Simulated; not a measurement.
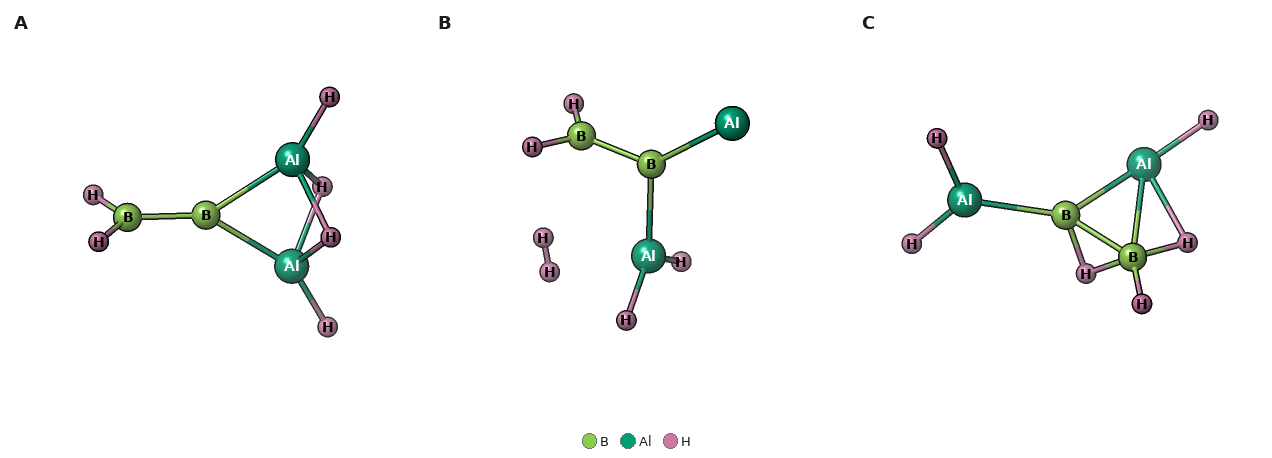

3 stationary structures of one formula. Geometries: PBE0-D4/def2-TZVP. Electronic energies: ωB97M-V/def2-TZVPP, without zero-point energy. No frequency run is at hand to confirm each as a minimum. Each is one conformer, not always the lowest.

Question: Rank them by energy, lowest first.

Answer: C is lowest; A lies 0.137 eV above it, B lies 1.574 eV above it.

Time and hardware: 3 timed runs behind this (wB97M-V/def2-TZVPP; inputs of 10 atoms) took 13 s of wall time each, on 2 threads of Arm Neoverse V1. The hosts were shared, so the times are rough. The program was a development build.
